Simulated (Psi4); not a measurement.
# C2F3Si (SMILES [C]#C[Si](F)(F)F): U-r2SCAN/cc-pVDZ

What is the vertical doublet–quartet gap of C2F3Si at U-r2SCAN/cc-pVDZ? 

The results are computed with Psi4 1.11.

27 further runs of the same task are left out: 27 that didn't finish.

### Step 1. The structure to begin with

The species is C2F3Si (6 atoms), meant as a doublet with charge 0. SMILES: `[C]#C[Si](F)(F)F`. The coordinates come from a PBE0-D4/def2-TZVP relaxation.

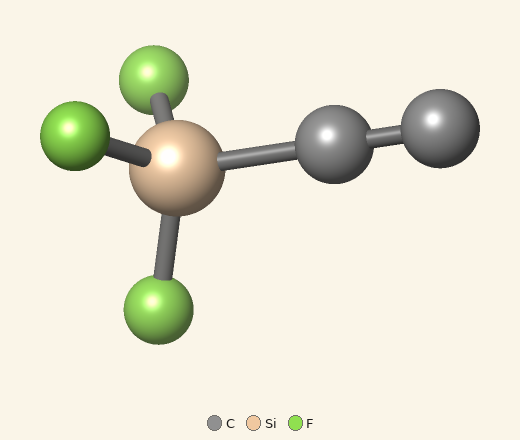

Viewed from a chosen angle; carbon grey, silicon light orange, fluorine green.

### Step 2. Energy and forces at U-r2SCAN/cc-pVDZ

The input, job.in:

```
memory 2200 mb

molecule molecule1 {
  0 2
  C     -0.330200    -2.361200     0.703200
  C     -0.165800    -1.214800     0.356500
  Si     0.078600     0.488400    -0.158600
  F     -1.011900     0.906200    -1.204900
  F      1.491100     0.664500    -0.816000
  F     -0.019800     1.452900     1.073600
  symmetry c1
  no_reorient
  no_com
}

set {
  basis                cc-pVDZ
  reference            uks
  puream               true
  e_convergence        1e-09
  d_convergence        1e-08
  scf_type             pk
  dft_radial_points    99
  dft_spherical_points 590
  maxiter              100
}

energy_value, wavefunction = gradient('r2scan', return_wfn=True)
oeprop(wavefunction, 'DIPOLE', 'WIBERG_LOWDIN_INDICES', 'QUADRUPOLE')
print_variables()
```

The run is started by

```
$ psi4 job.in job.out -n 1
```

job.out:

```text
[...]
  Running in c1 symmetry.
[...]
  Nuclear repulsion =  286.699050461002571
[...]
  Multiplicity = 2
[...]
  Nalpha       = 27
  Nbeta        = 26
[...]
    Number of basis functions: 88
[...]
   @UKS iter   1:  -664.79237296862152   -3.24109e-01   8.74042e-03 DIIS/ADIIS
[...]
   @UKS iter  14:  -665.05194465207410   -1.70530e-12   4.69432e-09 DIIS
[...]
   @S^2 Observed:                8.019912671E-01
[...]
    Orbital Energies [Eh]
    ---------------------
    Alpha Occupied:
       1A    -65.996897     2A    -24.531195     3A    -24.531180
       4A    -24.531167     5A    -10.152047     6A    -10.086063
       7A     -5.353973     8A     -3.697393     9A     -3.697393
      10A     -3.694557    11A     -1.210955    12A     -1.182582
      13A     -1.182558    14A     -0.771581    15A     -0.585584
      16A     -0.507320    17A     -0.488908    18A     -0.488897
      19A     -0.432885    20A     -0.432882    21A     -0.430449
      22A     -0.410542    23A     -0.410526    24A     -0.392193
      25A     -0.384130    26A     -0.320296    27A     -0.320295
    Alpha Virtual:
[...]
  @UKS Final Energy:  -665.05194465207410
   => Energetics <=
    Nuclear Repulsion Energy =            286.6990504610025710
    One-Electron Energy =               -1490.9488159215500218
    Two-Electron Energy =                 602.2905531953194895
    DFT Exchange-Correlation Energy =     -63.0927323868461301
    Empirical Dispersion Energy =           0.0000000000000000
    VV10 Nonlocal Energy =                  0.0000000000000000
    Total Energy =                       -665.0519446520740985
[...]
  -Total Gradient:
     Atom            X                  Y                   Z
    ------   -----------------  -----------------  -----------------
       1        0.004888529561     0.034085186422    -0.010308411324
       2       -0.003899575307    -0.027220590827     0.008230951085
       3        0.005124177938     0.035500881941    -0.010685330104
       4        0.029506719691    -0.011396277205     0.028324809377
       5       -0.038281886109    -0.004849559231     0.017786072712
       6        0.002662713829    -0.026249438083    -0.033366494080
[...]
 Multipole Moments:
 ------------------------------------------------------------------------------------
     Multipole            Electronic (a.u.)      Nuclear  (a.u.)        Total (a.u.)
 ------------------------------------------------------------------------------------
 L = 1.  Multiply by 2.5417464519 to convert [e a0] to [Debye]
 Dipole X            :         -4.3413405            4.2688913           -0.0724492
 Dipole Y            :        -24.3045776           23.7992108           -0.5053668
 Dipole Z            :          8.4449538           -8.2919293            0.1530245
 Magnitude           :                                                    0.5329737
 L = 2.  Multiply by 1.3450342976 to convert [e a0^2] to [Debye ang]
 Quadrupole XX       :       -136.7896341          107.6141717          -29.1754624
 Quadrupole XY       :        -23.9181973           24.3892679            0.4710706
[...]
```

Wall time 63 s (1 thread of Intel Xeon Platinum 8488C (Sapphire Rapids), shared host); peak memory 1.3 GiB.

### Step 3. The quartet at the same level

The input, input.inp:

```
memory 2200 mb

molecule {
  0 4
  C     -0.330200    -2.361200     0.703200
  C     -0.165800    -1.214800     0.356500
  Si     0.078600     0.488400    -0.158600
  F     -1.011900     0.906200    -1.204900
  F      1.491100     0.664500    -0.816000
  F     -0.019800     1.452900     1.073600
  symmetry c1
}

set reference uks
set puream true
set e_convergence 1e-09
set d_convergence 1e-08
set scf_type pk
set dft_radial_points 99
set dft_spherical_points 590
set maxiter 100

E, wfn = gradient('r2scan/cc-pVDZ', return_wfn=True)
oeprop(wfn, 'MULLIKEN_CHARGES', 'DIPOLE', 'MAYER_INDICES', title='R2SCAN')
```

The run is started by

```
$ psi4 -n 1 input.inp input.out
```

input.out:

```text
[...]
  Running in c1 symmetry.
[...]
  Nuclear repulsion =  286.699050461002571
[...]
  Multiplicity = 4
[...]
  Nalpha       = 28
  Nbeta        = 25
[...]
    Number of basis functions: 88
[...]
   @UKS iter   1:  -664.66086890907798   -1.92605e-01   7.63381e-03 ADIIS/DIIS
[...]
   @UKS iter  31:  -664.87745927987748   -5.00222e-12   3.82433e-09 DIIS
[...]
   @S^2 Observed:                3.777644868E+00
[...]
    Orbital Energies [Eh]
    ---------------------
    Alpha Occupied:
       1A    -65.981386     2A    -24.520741     3A    -24.520476
       4A    -24.520432     5A    -10.159897     6A    -10.116008
       7A     -5.338132     8A     -3.681933     9A     -3.681313
      10A     -3.678602    11A     -1.200719    12A     -1.172577
      13A     -1.172405    14A     -0.829980    15A     -0.587373
      16A     -0.508794    17A     -0.480764    18A     -0.479053
      19A     -0.437985    20A     -0.424209    21A     -0.423326
      22A     -0.412550    23A     -0.402164    24A     -0.391665
      25A     -0.389682    26A     -0.382746    27A     -0.346930
      28A     -0.130948
    Alpha Virtual:
[...]
  @UKS Final Energy:  -664.87745927987748
   => Energetics <=
    Nuclear Repulsion Energy =            286.6990504610025710
    One-Electron Energy =               -1490.9568399474844682
    Two-Electron Energy =                 602.5567906392825535
    DFT Exchange-Correlation Energy =     -63.1764604326781267
    Empirical Dispersion Energy =           0.0000000000000000
    VV10 Nonlocal Energy =                  0.0000000000000000
    Total Energy =                       -664.8774592798774847
[...]
  -Total Gradient:
     Atom            X                  Y                   Z
    ------   -----------------  -----------------  -----------------
       1        0.034928471705     0.243475533143    -0.072836197387
       2       -0.035409451878    -0.245095067327     0.070775609506
       3        0.007232380472     0.054876983262    -0.020873195531
       4        0.030275185665    -0.016948306263     0.034403227918
       5       -0.040804885383    -0.008367153113     0.023484747680
       6        0.003725612789    -0.028373491421    -0.034877750327
[...]
 Multipole Moments:
 ------------------------------------------------------------------------------------
     Multipole            Electronic (a.u.)      Nuclear  (a.u.)        Total (a.u.)
 ------------------------------------------------------------------------------------
 L = 1.  Multiply by 2.5417464519 to convert [e a0] to [Debye]
 Dipole X            :          0.1919196           -0.3034592           -0.1115396
 Dipole Y            :          1.3611160           -2.1150673           -0.7539513
 Dipole Z            :         -0.4326833            0.6397464            0.2070631
 Magnitude           :                                                    0.7897839
[...]
  Mulliken Charges: (a.u.)
   Center  Symbol    Alpha    Beta     Spin     Total
       1     C     4.09422  2.02555  2.06867 -0.11977
       2     C     3.38825  2.58991  0.79833  0.02184
       3    SI     6.59281  6.49479  0.09801  0.91240
       4     F     4.64429  4.62560  0.01869 -0.26989
       5     F     4.64242  4.62853  0.01389 -0.27095
       6     F     4.63802  4.63560  0.00241 -0.27362
   Total alpha = 28.00000, Total beta = 25.00000, Total charge =  0.00000
  Mayer Bond Indices:
[...]
```

It took 1.7 min on 1 thread of Intel Xeon Platinum 8488C (Sapphire Rapids), shared host; peak memory 1.3 GiB.

### Step 4. Summary of results

At U-r2SCAN/cc-pVDZ:

| quantity | value |
| --- | --- |
| doublet: total energy | -665.05194 Eh |
| doublet: dipole moment | 1.35 D |
| doublet: HOMO energy (highest over α and β) | -8.29 eV |
| doublet: LUMO energy (lowest over α and β) | -5.93 eV |
| doublet: ⟨S²⟩ | 0.802 |
| doublet: largest force on an atom | 2.187 eV/Å |
| quartet: total energy | -664.87746 Eh |
| quartet: dipole moment | 2.01 D |
| quartet: HOMO energy (highest over α and β) | -3.56 eV |
| quartet: ⟨S²⟩ | 3.778 |
| quartet: largest force on an atom | 13.244 eV/Å |
| vertical energy of the quartet above the doublet | 4.748 eV |

In words: At this shape the quartet lies 4.75 eV (458 kJ/mol) above the doublet. The largest force (doublet) is 2.19 eV/Å: the shape isn't a stationary point for this species at this level. Mulliken charges (quartet) run from -0.27 on F6 to +0.91 on Si3; they depend strongly on the basis.
